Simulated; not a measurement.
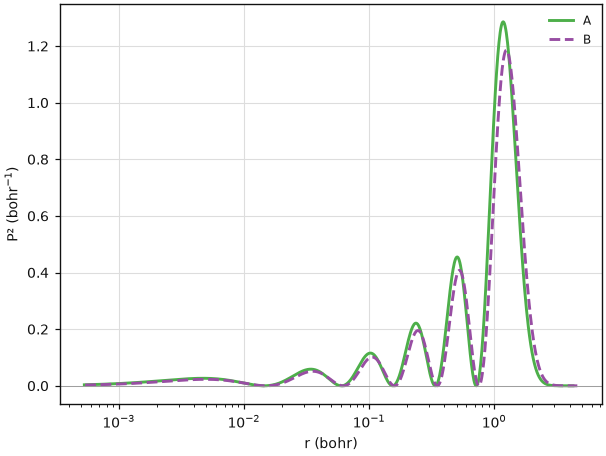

Two nuclei with the same 83 electrons, [Xe] 4f14 5d10 5f1 6s2 6p2 (high spin), were computed: Am¹²⁺; Np¹⁰⁺. The calculation used the in-house radial solver at this level: scalar-relativistic Kohn-Sham, BLYP, spin-polarised, spherical densities, point nucleus.

The plot shows P² of the 6s down orbital in both runs (large components where relativistic).

Assign A and B.

A is Am¹²⁺ (⟨r⟩ = 1.22 bohr, eigenvalue −223.4 eV); B is Np¹⁰⁺ (⟨r⟩ = 1.31 bohr, eigenvalue −176.8 eV). The larger nuclear charge pulls the orbital in.

Time and hardware: two timed runs behind this took 0.45 s of wall time each, on one thread (processor not recorded).
